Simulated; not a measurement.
# HOI (SMILES OI) at 6 levels

We compute a comparison of 6 runs (UHF/STO-3G, B2PLYP/STO-3G, UB3LYP/STO-3G, UPBE/STO-3G, RPA@PBE/STO-3G, UMP2/STO-3G) of HOI. 

Program for the calculation: unnamed code.

47 further runs of the same task are left out: 4 that didn't finish, 43 set aside as unsound or not needed.

## 1. Starting point

HOI has 3 atoms, charge 0, and is taken as a singlet. As SMILES, `OI`. The H3–O1 distance was set to 1.200 Å, away from the relaxed value.

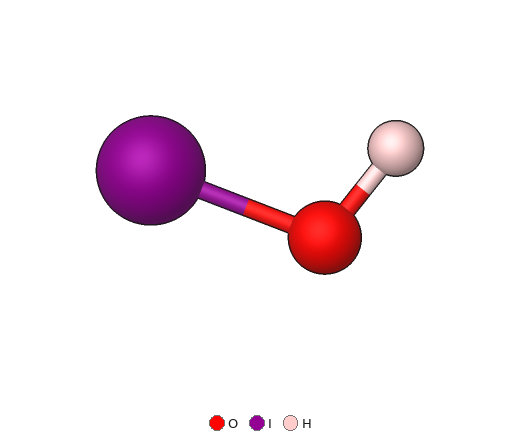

Viewed from a chosen angle; oxygen red, iodine purple, hydrogen pink.

## 2. A single-point energy at UHF/STO-3G (run 1)

File job.yaml:

```yaml
crystal:
  periodic: [false, false, false]
  atoms:
    - {symbol: O, position_ang: [-0.241434, -0.652343, -0.198075]}
    - {symbol: I, position_ang: [1.378496, -0.072003, 0.748735]}
    - {symbol: H, position_ang: [-0.881190, 0.331040, -0.449930]}
basis:
  gaussian:
    orbitals: STO-3G
magnetization:
  spin_polarized: true
hamiltonian:
  xc: hf
accuracy: high
```

The run is started by

```
$ dft run job.yaml --threads 1 --pin off --max-ram 2610MiB --events-out events.jsonl --progress --plain --runs-dir runs
```

The log of the run:

```text
Warning: RAYON_NUM_THREADS=1 ignored (pool sized by the plan → 1); use --threads N
Functional definition: HF
  name "HF"
  exchange = exact_x
  correlation = 0
438 factors; integrals over basis functions are off by at most 5.0e-9 eV
mean field evaluation 1: about -188438.8035 eV, gradient 8.1e0 eV
mean field evaluation 2: about -188438.8853 eV, gradient 8.2e0 eV
mean field evaluation 4: about -188439.5136 eV, gradient 7.4e-1 eV
mean field evaluation 8: about -188439.5175 eV, gradient 1.5e-6 eV
mean field evaluation 16: about -188439.3420 eV, gradient 1.2e0 eV
mean field -188439.51747755 eV, -6925.0245384073 hartree, gradient 9.0e-8 eV, S^2 0.000000; 0 other end points of the search recorded, 0 dependent functions left out
reference -188439.51747755 eV, -6925.0245384073 hartree; 31, 31 occupied and 2, 2 virtual orbitals, 438 factors
Total energy: -188439.51747755 eV, -6925.0245384073 hartree
```

Run time: 0.48 s. Hardware: 1 thread of Arm Neoverse V1, shared host.

## 3. The energy at B2PLYP/STO-3G (run 2)

File molecule.yaml:

```yaml
crystal:
  periodic: [false, false, false]
  atoms:
    - {symbol: O, position_ang: [-0.241434, -0.652343, -0.198075]}
    - {symbol: I, position_ang: [1.378496, -0.072003, 0.748735]}
    - {symbol: H, position_ang: [-0.881190, 0.331040, -0.449930]}
basis:
  gaussian: {orbitals: STO-3G}
hamiltonian: {xc: {name: B2PLYP}}
correlation: {frozen_orbitals: {H: 0, I: 18, O: 1}}
accuracy: high
```

The run is started by

```
$ dft run molecule.yaml --threads 1 --pin off --max-ram 2610MiB --events-out events.jsonl --progress --plain --runs-dir runs
```

The log of the run:

```text
Warning: RAYON_NUM_THREADS=1 ignored (pool sized by the plan → 1); use --threads N
Functional definition: B2PLYP
  name "B2PLYP"
  parameter a = 0.53
  parameter c = 0.27
  exchange = (1 - a)*b88_x + a*exact_x
  correlation = (1 - c)*lyp_c + c*(mp2_os + mp2_ss)
438 factors; integrals over basis functions are off by at most 5.0e-9 eV
mean field evaluation 1: about -188490.3070 eV, gradient 1.0e1 eV
mean field evaluation 2: about -188490.3342 eV, gradient 1.0e1 eV
mean field evaluation 4: about -188490.8227 eV, gradient 1.2e0 eV
mean field evaluation 8: about -188490.8268 eV, gradient 1.1e-3 eV
mean field evaluation 16: about -188490.8268 eV, gradient 2.2e-8 eV
mean field -188490.82681583 eV, -6926.9101218106 hartree, gradient 2.2e-8 eV, S^2 0.000000; 0 other end points of the search recorded, 0 dependent functions left out
19 core orbitals not correlated: weight in the atoms' cores, before any rotation towards them, 1.000 or more for the frozen orbitals, at most 0.000 for the correlated occupied ones
reference -188490.82683097 eV, -6926.9101223669 hartree; 12, 12 occupied and 2, 2 virtual orbitals, 438 factors
second order -2.31931925 eV of doubles, -0.00000000 eV of singles
Total energy: -188491.45304717 eV, -6926.9331353877 hartree
```

It took 2.1 s on 1 thread of Arm Neoverse V1, shared host; peak memory 0.1 GiB.

Runs 3 to 4 aren't shown in full; the table further down has their settings and results.

## 4. The energy at RPA@PBE/STO-3G (run 5)

Edit molecule.yaml of step 3 so:

```diff
@@ -8,4 +8,5 @@
   gaussian: {orbitals: STO-3G}
-hamiltonian: {xc: {name: B2PLYP}}
-correlation: {frozen_orbitals: {H: 0, I: 18, O: 1}}
+total_charge: 0
+hamiltonian: {xc: {name: PBE}}
+correlation: {method: rpa, frozen_orbitals: {H: 0, I: 18, O: 1}}
 accuracy: high
```

The run is started by

```
$ dft run molecule.yaml --threads 1 --pin off --max-ram 2610MiB --events-out events.jsonl --progress --plain --runs-dir runs
```

The log of the run:

```text
Warning: RAYON_NUM_THREADS=1 ignored (pool sized by the plan → 1); use --threads N
Functional definition: PBE
  name "PBE"
  parameter kappa = 0.804
  parameter beta = 0.06672455060314922
  exchange = pbe_x(kappa = kappa, mu = beta*pi^2/3)
  correlation = pbe_c(beta = beta)
438 factors; integrals over basis functions are off by at most 5.0e-9 eV
mean field evaluation 1: about -188488.3102 eV, gradient 6.5e0 eV
mean field evaluation 2: about -188488.2782 eV, gradient 6.6e0 eV
mean field evaluation 4: about -188488.4641 eV, gradient 3.5e0 eV
mean field evaluation 8: about -188488.5113 eV, gradient 4.3e-3 eV
mean field evaluation 16: about -188488.5113 eV, gradient 2.5e-8 eV
mean field -188488.51131194 eV, -6926.8250286119 hartree, gradient 2.5e-8 eV, S^2 0.000000; 0 other end points of the search recorded, 0 dependent functions left out
19 core orbitals not correlated: weight in the atoms' cores, before any rotation towards them, 1.000 or more for the frozen orbitals, at most 0.000 for the correlated occupied ones
reference -188439.40229737 eV, -6925.0203056140 hartree; 12, 12 occupied and 2, 2 virtual orbitals, 438 factors
Total energy: -188443.08727832 eV, -6925.1557261662 hartree
```

Run time: 2 s. Hardware: 1 thread of Arm Neoverse V1, shared host; peak memory 0.098 GiB.

## 5. A single-point energy at UMP2/STO-3G (run 6)

File molecule.yaml:

```yaml
crystal:
  periodic: [false, false, false]
  atoms:
    - {symbol: O, position_ang: [-0.241434, -0.652343, -0.198075]}
    - {symbol: I, position_ang: [1.378496, -0.072003, 0.748735]}
    - {symbol: H, position_ang: [-0.881190, 0.331040, -0.449930]}
basis:
  gaussian:
    orbitals: STO-3G
magnetization:
  spin_polarized: true
correlation:
  method: mp2
  frozen_orbitals: {H: 0, I: 18, O: 1}
accuracy: high
```

The run is started by

```
$ dft run molecule.yaml --threads 1 --pin off --max-ram 2610MiB --events-out events.jsonl --progress --plain --runs-dir runs
```

The log of the run:

```text
Warning: RAYON_NUM_THREADS=1 ignored (pool sized by the plan → 1); use --threads N
Functional definition: HF
  name "HF"
  exchange = exact_x
  correlation = 0
438 factors; integrals over basis functions are off by at most 5.0e-9 eV
mean field evaluation 1: about -188438.8035 eV, gradient 8.1e0 eV
mean field evaluation 2: about -188438.8853 eV, gradient 8.2e0 eV
mean field evaluation 4: about -188439.5136 eV, gradient 7.4e-1 eV
mean field evaluation 8: about -188439.5175 eV, gradient 1.5e-6 eV
mean field evaluation 16: about -188439.5171 eV, gradient 6.9e-2 eV
mean field -188439.51747755 eV, -6925.0245384073 hartree, gradient 9.0e-8 eV, S^2 0.000000; 2 other end points of the search recorded, 0 dependent functions left out
19 core orbitals not correlated: weight in the atoms' cores, before any rotation towards them, 1.000 or more for the frozen orbitals, at most 0.000 for the correlated occupied ones
reference -188439.51747755 eV, -6925.0245384073 hartree; 12, 12 occupied and 2, 2 virtual orbitals, 438 factors
second order -1.71537159 eV of doubles, -0.00000000 eV of singles
Total energy: -188441.23284914 eV, -6925.0875771506 hartree
```

It took 0.6 s on 1 thread of Arm Neoverse V1, shared host.

## 6. The series

| run | level | frozen core orbitals | energy (Eh) | wall time |
| --- | --- | --- | --- | --- |
| 1 | UHF/STO-3G | – | -6925.024538 | 0.48 s |
| 2 | B2PLYP/STO-3G | 19 | -6926.933135 | 2.1 s |
| 3 | UB3LYP/STO-3G | – | -6927.534377 | 2.4 s |
| 4 | UPBE/STO-3G | – | -6926.825029 | 2.2 s |
| 5 | RPA@PBE/STO-3G | 19 | -6925.155726 | 2 s |
| 6 | UMP2/STO-3G | 19 | -6925.087577 | 0.6 s |

## 7. Summary of results

```
                                           quantity           value
                                run 6: total energy  -6925.08758 Eh
run 6: correlation energy (19 core orbitals frozen)       -63.0 mEh
```

In words: Totals of different functionals can't be ranked against each other. In runs 1, 2, 3, 4, 5, 6 the basis is minimal, so the values are rough. In runs 1, 2, 3, 4, 5, 6 relativity is left out where basis or elements ask for it. All runs together took 9.9 s, the longest 2.4 s.
